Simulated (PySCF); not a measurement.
# C₂H₄N₂Si: core binding energies at several levels of theory, part 3 of 4

PySCF 2.14.0. Atoms count from 0.

**6. Core-electron binding energies: HF, X2C**

What the job is given:

```
{"job": {"kind": "xps", "xc": "HF"}, "charge": 0, "multiplicity": 1}
C     -1.847443    -0.214560    -0.408973
N     -0.663320     0.035104    -0.769629
Si     0.531772     0.855109     0.202324
C      1.917251    -0.354412     0.475636
N      2.782965    -1.101637     0.666613
H     -2.537541    -0.740575    -1.093887
H     -2.278927     0.058181     0.578414
H      1.086990     2.002683    -0.557028
H      0.049496     1.276301     1.553893
```

Method: delta-SCF UKS HF, pcX-2 on the ionised atom, pcseg-1 elsewhere, spin-free X2C.

Log:

```text
ground state, core basis on atom 0 (C), 125 functions
  cycle   1  E = -476.37502607  |g| = 5.47e-01
  cycle   2  E = -476.44178913  |g| = 4.02e-01
  cycle   3  E = -476.47542259  |g| = 8.10e-02
  cycle   4  E = -476.47777556  |g| = 3.14e-02
  cycle   5  E = -476.47807518  |g| = 1.06e-02
  cycle   6  E = -476.47811320  |g| = 3.68e-03
  cycle   7  E = -476.47812239  |g| = 1.54e-03
  cycle   8  E = -476.47812377  |g| = 4.84e-04
  E(ground) = -476.47812377 Eh
hole in C 1s of atom 0
  cycle   1  E = -465.14697968  |g| = 1.48e+00
  cycle   2  E = -465.44333438  |g| = 8.86e-01
  cycle   3  E = -465.69077622  |g| = 1.75e-01
  cycle   4  E = -465.70453749  |g| = 6.38e-02
  cycle   5  E = -465.70714537  |g| = 2.93e-02
  cycle   6  E = -465.70913344  |g| = 2.52e-02
  cycle   7  E = -465.71073978  |g| = 2.25e-02
  cycle   8  E = -465.71299186  |g| = 2.13e-02
  cycle   9  E = -465.71866234  |g| = 1.20e-02
  cycle  10  E = -465.71950139  |g| = 3.47e-03
  cycle  11  E = -465.71951534  |g| = 1.92e-03
  cycle  12  E = -465.71952324  |g| = 6.81e-04
  cycle  13  E = -465.71952379  |g| = 4.33e-04
  E(ion) = -465.71952379 Eh   <S^2> = 1.1628   hole on atom = 1.000   binding energy = 292.756 eV
ground state, core basis on atom 1 (N), 125 functions
  cycle   1  E = -476.49227237  |g| = 3.35e-02
  cycle   2  E = -476.49238190  |g| = 9.61e-03
  cycle   3  E = -476.49239565  |g| = 5.68e-03
  cycle   4  E = -476.49240238  |g| = 5.92e-04
  cycle   5  E = -476.49240251  |g| = 3.62e-04
  E(ground) = -476.49240251 Eh
hole in N 1s of atom 1
  cycle   1  E = -460.90961582  |g| = 1.84e+00
  cycle   2  E = -461.27408671  |g| = 1.12e+00
  cycle   3  E = -461.61506752  |g| = 1.36e-01
  cycle   4  E = -461.62240679  |g| = 3.99e-02
  cycle   5  E = -461.62340415  |g| = 2.22e-02
  cycle   6  E = -461.62402168  |g| = 1.46e-02
  cycle   7  E = -461.62448583  |g| = 8.00e-03
  cycle   8  E = -461.62472783  |g| = 4.76e-03
  cycle   9  E = -461.62483424  |g| = 1.71e-03
  cycle  10  E = -461.62484839  |g| = 4.59e-04
  E(ion) = -461.62484839 Eh   <S^2> = 0.8149   hole on atom = 1.000   binding energy = 404.567 eV
ground state, core basis on atom 2 (Si), 136 functions
  cycle   1  E = -476.54896343  |g| = 7.59e-02
  cycle   2  E = -476.54923720  |g| = 1.53e-02
  cycle   3  E = -476.54926901  |g| = 9.14e-03
  cycle   4  E = -476.54928679  |g| = 1.15e-03
  cycle   5  E = -476.54928729  |g| = 5.22e-04
  cycle   6  E = -476.54928739  |g| = 1.97e-04
  E(ground) = -476.54928739 Eh
hole in Si 1s of atom 2
  cycle   1  E = -407.54941880  |g| = 4.32e+00
  cycle   2  E = -408.46954613  |g| = 1.02e+00
  cycle   3  E = -408.57789503  |g| = 1.85e-01
  cycle   4  E = -408.58758229  |g| = 1.06e-01
  cycle   5  E = -408.59253238  |g| = 1.28e-02
  cycle   6  E = -408.59264571  |g| = 4.68e-03
  cycle   7  E = -408.59268397  |g| = 2.19e-03
  cycle   8  E = -408.59269604  |g| = 1.26e-03
  cycle   9  E = -408.59270039  |g| = 9.30e-04
  cycle  10  E = -408.59270313  |g| = 7.80e-04
  cycle  11  E = -408.59270604  |g| = 7.15e-04
  cycle  12  E = -408.59270884  |g| = 6.85e-04
  cycle  13  E = -408.59271401  |g| = 6.49e-04
  cycle  14  E = -408.59272246  |g| = 6.04e-04
  cycle  15  E = -408.59273213  |g| = 5.60e-04
  cycle  16  E = -408.59273831  |g| = 5.35e-04
  cycle  17  E = -408.59274362  |g| = 5.05e-04
  cycle  18  E = -408.59275483  |g| = 4.31e-04
  E(ion) = -408.59275483 Eh   <S^2> = 0.7620   hole on atom = 1.000   binding energy = 1849.191 eV
hole in Si 2p of atom 2
  cycle   1  E = -472.26333293  |g| = 1.21e+00
  cycle   2  E = -472.52860271  |g| = 4.39e-01
  cycle   3  E = -472.57212671  |g| = 1.22e-01
  cycle   4  E = -472.57800973  |g| = 3.96e-02
  cycle   5  E = -472.57884477  |g| = 9.66e-03
  cycle   6  E = -472.57894793  |g| = 4.70e-03
  cycle   7  E = -472.57900069  |g| = 2.42e-03
  cycle   8  E = -472.57901883  |g| = 1.84e-03
  cycle   9  E = -472.57903068  |g| = 1.72e-03
  cycle  10  E = -472.57904525  |g| = 1.66e-03
  cycle  11  E = -472.57906171  |g| = 1.63e-03
  cycle  12  E = -472.57909051  |g| = 1.58e-03
  cycle  13  E = -472.57916017  |g| = 1.46e-03
  cycle  14  E = -472.57927359  |g| = 1.17e-03
  cycle  15  E = -472.57933760  |g| = 7.01e-04
  cycle  16  E = -472.57934747  |g| = 5.16e-04
  cycle  17  E = -472.57935135  |g| = 3.84e-04
  E(ion) = -472.57935135 Eh   <S^2> = 0.8176   hole on atom = 1.002   binding energy = 108.027 eV
  2p3/2 = 107.813 eV   2p1/2 = 108.408 eV
ground state, core basis on atom 3 (C), 125 functions
  cycle   1  E = -476.48204256  |g| = 3.20e-02
  cycle   2  E = -476.48217659  |g| = 9.45e-03
  cycle   3  E = -476.48218773  |g| = 6.99e-03
  cycle   4  E = -476.48219866  |g| = 7.41e-04
  cycle   5  E = -476.48219891  |g| = 2.93e-04
  E(ground) = -476.48219891 Eh
hole in C 1s of atom 3
  cycle   1  E = -465.22092671  |g| = 1.48e+00
  cycle   2  E = -465.42601062  |g| = 9.71e-01
  cycle   3  E = -465.71545543  |g| = 3.07e-01
  cycle   4  E = -465.75190076  |g| = 5.49e-02
  cycle   5  E = -465.75441335  |g| = 2.88e-02
  cycle   6  E = -465.75677032  |g| = 2.80e-02
  cycle   7  E = -465.75856880  |g| = 2.78e-02
  cycle   8  E = -465.76094030  |g| = 2.74e-02
  cycle   9  E = -465.74898154  |g| = 1.01e-01
  cycle  10  E = -465.77197370  |g| = 8.24e-03
  cycle  11  E = -465.77242809  |g| = 1.59e-03
  cycle  12  E = -465.77243242  |g| = 1.01e-03
  cycle  13  E = -465.77243777  |g| = 1.65e-04
  E(ion) = -465.77243777 Eh   <S^2> = 1.3377   hole on atom = 1.000   binding energy = 291.427 eV
ground state, core basis on atom 4 (N), 125 functions
  cycle   1  E = -476.48907478  |g| = 3.05e-02
  cycle   2  E = -476.48912723  |g| = 1.54e-02
  cycle   3  E = -476.48916823  |g| = 6.54e-03
  cycle   4  E = -476.48917707  |g| = 3.15e-04
  E(ground) = -476.48917707 Eh
hole in N 1s of atom 4
  cycle   1  E = -460.89596435  |g| = 1.82e+00
  cycle   2  E = -461.15043890  |g| = 1.24e+00
  cycle   3  E = -461.57327945  |g| = 2.26e-01
  cycle   4  E = -461.59295485  |g| = 5.59e-02
  cycle   5  E = -461.59522024  |g| = 2.80e-02
  cycle   6  E = -461.59736152  |g| = 2.32e-02
  cycle   7  E = -461.59931944  |g| = 1.93e-02
  cycle   8  E = -461.60207012  |g| = 1.27e-02
  cycle   9  E = -461.60250142  |g| = 3.10e-03
  cycle  10  E = -461.60250962  |g| = 1.41e-03
  cycle  11  E = -461.60251234  |g| = 4.80e-04
  E(ion) = -461.60251234 Eh   <S^2> = 1.0234   hole on atom = 1.000   binding energy = 405.087 eV
```

It took 29 s on 1 thread of Arm Neoverse N1, shared host; peak memory 0.48 GiB.

Binding energies by hole, beside the orbital energy of the ground state; the difference holds orbital relaxation and, for a density functional, its self-interaction error:

```csv
hole,stands for,environment,ΔSCF (eV; 2p as the shell's mean),−ε (eV),⟨S²⟩
C1s on C0,C0,C=N carbon,292.76 (doubtful),308.3,1.163
N1s on N1,N1,imine nitrogen,404.57,424.0,0.815
Si1s on Si2,Si2,"silicon bonded to C, N, 2 H",1849.19,1877.6,0.762
Si2p on Si2,Si2,"silicon bonded to C, N, 2 H",108.01,116.6,0.818
C1s on C3,C3,nitrile carbon,291.43 (doubtful),306.4,1.338
N1s on N4,N4,nitrile nitrogen,405.09 (doubtful),424.3,1.023
```

Doubtful: the ion did not converge, its hole moved, or its ⟨S²⟩ is well above 0.75.

With the spin-orbit splitting: Si2 2p3/2 107.81, 2p1/2 108.41 eV. The table gives each 2p level as the mean over the whole 2p shell (two parts 2p3/2, one part 2p1/2), which differs a little from the single hole in the log.

**7. X-ray photoelectron lines: SCAN, X2C**

Settings changed since step 6:

```diff
@@ -1,2 +1,2 @@
-{"job": {"kind": "xps", "xc": "HF"}, "charge": 0, "multiplicity": 1}
+{"job": {"kind": "xps", "basis": "pcX-1"}, "charge": 0, "multiplicity": 1}
 C     -1.847443    -0.214560    -0.408973
```

With the program's defaults for keys left out, this is: delta-SCF UKS SCAN, pcX-1 on the ionised atom, pcseg-1 elsewhere, spin-free X2C.

Log:

```text
ground state, core basis on atom 0 (C), 104 functions
  cycle   1  E = -478.02196927  |g| = 4.76e-01
  cycle   2  E = -477.78822671  |g| = 1.07e+00
  cycle   3  E = -478.06778239  |g| = 2.06e-01
  cycle   4  E = -478.07573432  |g| = 9.85e-02
  cycle   5  E = -478.07768295  |g| = 3.56e-02
  cycle   6  E = -478.07800344  |g| = 7.38e-03
  cycle   7  E = -478.07801691  |g| = 2.28e-03
  cycle   8  E = -478.07801781  |g| = 5.39e-04
  cycle   9  E = -478.07801801  |g| = 9.90e-05
  E(ground) = -478.11790269 Eh
hole in C 1s of atom 0
  cycle   1  E = -466.74894874  |g| = 1.49e+00
  cycle   2  E = -464.33456026  |g| = 2.23e+00
  cycle   3  E = -464.65821603  |g| = 1.79e+00
  cycle   4  E = -467.23347104  |g| = 4.14e-01
  cycle   5  E = -467.20972133  |g| = 4.72e-01
  cycle   6  E = -467.30199554  |g| = 1.57e-01
  cycle   7  E = -467.31234134  |g| = 5.62e-02
  cycle   8  E = -467.31391353  |g| = 1.30e-02
  cycle   9  E = -467.31410626  |g| = 6.29e-03
  cycle  10  E = -467.31421812  |g| = 5.22e-03
  cycle  11  E = -467.31428776  |g| = 3.31e-03
  cycle  12  E = -467.31434348  |g| = 1.45e-03
  cycle  13  E = -467.31434747  |g| = 7.57e-04
  cycle  14  E = -467.31434782  |g| = 2.27e-04
  E(ion) = -467.35267235 Eh   <S^2> = 0.8403   hole on atom = 1.000   binding energy = 292.937 eV
ground state, core basis on atom 1 (N), 104 functions
  cycle   1  E = -478.07852358  |g| = 6.72e-02
  cycle   2  E = -478.07420985  |g| = 1.51e-01
  cycle   3  E = -478.07941140  |g| = 1.38e-02
  cycle   4  E = -478.07943293  |g| = 1.08e-02
  cycle   5  E = -478.07945511  |g| = 5.03e-03
  cycle   6  E = -478.07946131  |g| = 8.00e-04
  cycle   7  E = -478.07946128  |g| = 1.33e-04
  E(ground) = -478.11804306 Eh
hole in N 1s of atom 1
  cycle   1  E = -462.47952493  |g| = 1.86e+00
  cycle   2  E = -459.43140101  |g| = 2.56e+00
  cycle   3  E = -460.08791238  |g| = 1.89e+00
  cycle   4  E = -463.14018034  |g| = 3.07e-01
  cycle   5  E = -463.10508393  |g| = 4.11e-01
  cycle   6  E = -463.18357888  |g| = 8.10e-02
  cycle   7  E = -463.18670227  |g| = 1.89e-02
  cycle   8  E = -463.18691264  |g| = 9.37e-03
  cycle   9  E = -463.18696085  |g| = 4.74e-03
  cycle  10  E = -463.18697460  |g| = 1.64e-03
  cycle  11  E = -463.18697703  |g| = 5.79e-04
  cycle  12  E = -463.18697740  |g| = 1.64e-04
  E(ion) = -463.22479446 Eh   <S^2> = 0.7826   hole on atom = 1.000   binding energy = 405.266 eV
ground state, core basis on atom 2 (Si), 116 functions
  cycle   1  E = -478.17612297  |g| = 1.85e-01
  cycle   2  E = -478.17430575  |g| = 1.01e-01
  cycle   3  E = -478.17122889  |g| = 1.50e-01
  cycle   4  E = -478.17649570  |g| = 2.37e-02
  cycle   5  E = -478.17657551  |g| = 1.46e-02
  cycle   6  E = -478.17662270  |g| = 1.84e-03
  cycle   7  E = -478.17662480  |g| = 3.01e-04
  E(ground) = -478.17473639 Eh
hole in Si 1s of atom 2
  cycle   1  E = -409.19765372  |g| = 4.35e+00
  cycle   2  E = -408.84268657  |g| = 2.33e+00
  cycle   3  E = -408.76540373  |g| = 1.64e+00
  cycle   4  E = -409.96695449  |g| = 7.74e-01
  cycle   5  E = -410.19979205  |g| = 3.03e-01
  cycle   6  E = -410.24339910  |g| = 9.45e-02
  cycle   7  E = -410.24770404  |g| = 3.70e-02
  cycle   8  E = -410.24821902  |g| = 2.03e-02
  cycle   9  E = -410.24841496  |g| = 3.89e-03
  cycle  10  E = -410.24842310  |g| = 1.20e-03
  cycle  11  E = -410.24842413  |g| = 2.39e-04
  E(ion) = -410.25493675 Eh   <S^2> = 0.7523   hole on atom = 1.000   binding energy = 1848.192 eV
hole in Si 2p of atom 2
  cycle   1  E = -473.85744441  |g| = 1.23e+00
  cycle   2  E = -473.41071042  |g| = 1.34e+00
  cycle   3  E = -473.76206568  |g| = 9.15e-01
  cycle   4  E = -474.15002167  |g| = 2.36e-01
  cycle   5  E = -474.17012359  |g| = 1.04e-01
  cycle   6  E = -474.17572168  |g| = 2.94e-02
  cycle   7  E = -474.17616758  |g| = 1.09e-02
  cycle   8  E = -474.17621019  |g| = 5.78e-03
  cycle   9  E = -474.17622554  |g| = 1.43e-03
  cycle  10  E = -474.17622607  |g| = 2.15e-04
  E(ion) = -474.18535533 Eh   <S^2> = 0.7520   hole on atom = 1.003   binding energy = 108.557 eV
  2p3/2 = 108.381 eV   2p1/2 = 109.004 eV
ground state, core basis on atom 3 (C), 104 functions
  cycle   1  E = -478.07565580  |g| = 5.09e-02
  cycle   2  E = -478.07455836  |g| = 8.63e-02
  cycle   3  E = -478.07588758  |g| = 3.90e-02
  cycle   4  E = -478.07626217  |g| = 5.12e-03
  cycle   5  E = -478.07626564  |g| = 3.56e-03
  cycle   6  E = -478.07626894  |g| = 9.77e-04
  cycle   7  E = -478.07626670  |g| = 1.61e-04
  E(ground) = -478.11831843 Eh
hole in C 1s of atom 3
  cycle   1  E = -466.80661848  |g| = 1.50e+00
  cycle   2  E = -461.36287203  |g| = 2.79e+00
  cycle   3  E = -462.29811004  |g| = 2.13e+00
  cycle   4  E = -467.12851055  |g| = 7.22e-01
  cycle   5  E = -466.44004722  |g| = 1.08e+00
  cycle   6  E = -467.31837277  |g| = 2.64e-01
  cycle   7  E = -467.33086836  |g| = 1.87e-01
  cycle   8  E = -467.34972672  |g| = 3.52e-02
  cycle   9  E = -467.35041723  |g| = 1.13e-02
  cycle  10  E = -467.35054725  |g| = 5.92e-03
  cycle  11  E = -467.35063587  |g| = 3.29e-03
  cycle  12  E = -467.35067406  |g| = 1.94e-03
  cycle  13  E = -467.35068285  |g| = 8.14e-04
  cycle  14  E = -467.35068332  |g| = 2.28e-04
  E(ion) = -467.39049851 Eh   <S^2> = 0.8225   hole on atom = 1.000   binding energy = 291.919 eV
ground state, core basis on atom 4 (N), 104 functions
  cycle   1  E = -478.07847379  |g| = 8.40e-02
  cycle   2  E = -478.06562433  |g| = 2.53e-01
  cycle   3  E = -478.07985197  |g| = 1.41e-02
  cycle   4  E = -478.07989544  |g| = 6.46e-03
  cycle   5  E = -478.07990409  |g| = 4.10e-03
  cycle   6  E = -478.07990611  |g| = 2.82e-04
  E(ground) = -478.11859476 Eh
hole in N 1s of atom 4
  cycle   1  E = -462.48559343  |g| = 1.83e+00
  cycle   2  E = -458.35027217  |g| = 2.82e+00
  cycle   3  E = -459.37755243  |g| = 1.83e+00
  cycle   4  E = -462.96849891  |g| = 5.87e-01
  cycle   5  E = -463.09780982  |g| = 3.94e-01
  cycle   6  E = -463.16888516  |g| = 1.55e-01
  cycle   7  E = -463.17706567  |g| = 7.99e-02
  cycle   8  E = -463.18023527  |g| = 1.51e-02
  cycle   9  E = -463.18037973  |g| = 1.63e-02
  cycle  10  E = -463.18058082  |g| = 5.89e-03
  cycle  11  E = -463.18064692  |g| = 2.48e-03
  cycle  12  E = -463.18065738  |g| = 7.05e-04
  cycle  13  E = -463.18065746  |g| = 2.24e-04
  E(ion) = -463.21902232 Eh   <S^2> = 0.8233   hole on atom = 1.000   binding energy = 405.438 eV
```

Wall time 32 s (1 thread of Arm Neoverse N1, shared host); peak memory 0.48 GiB.

Binding energies by hole, beside the orbital energy of the ground state; the difference holds orbital relaxation and, for a density functional, its self-interaction error:

```csv
hole,stands for,environment,ΔSCF (eV; 2p as the shell's mean),−ε (eV),⟨S²⟩
C1s on C0,C0,C=N carbon,292.94,275.9,0.840
N1s on N1,N1,imine nitrogen,405.27,386.3,0.783
Si1s on Si2,Si2,"silicon bonded to C, N, 2 H",1848.19,1794.8,0.752
Si2p on Si2,Si2,"silicon bonded to C, N, 2 H",108.59,97.6,0.752
C1s on C3,C3,nitrile carbon,291.92,274.3,0.822
N1s on N4,N4,nitrile nitrogen,405.44,386.1,0.823
```

With the spin-orbit splitting: Si2 2p3/2 108.38, 2p1/2 109.00 eV. The table gives each 2p level as the mean over the whole 2p shell (two parts 2p3/2, one part 2p1/2), which differs a little from the single hole in the log.

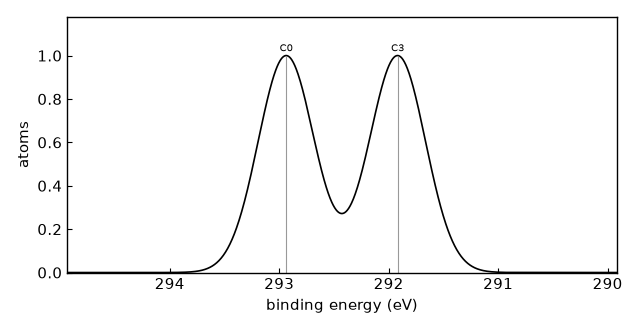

The C1s photoelectron lines, weighted by the number of atoms. Lines are broadened to a width of 0.60 eV (Gaussian).

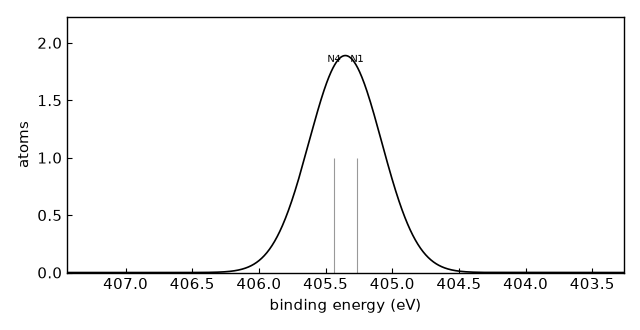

The N1s photoelectron lines, weighted by the number of atoms. Lines are broadened to a width of 0.60 eV (Gaussian).

(Part 3 of 4 ends here.)
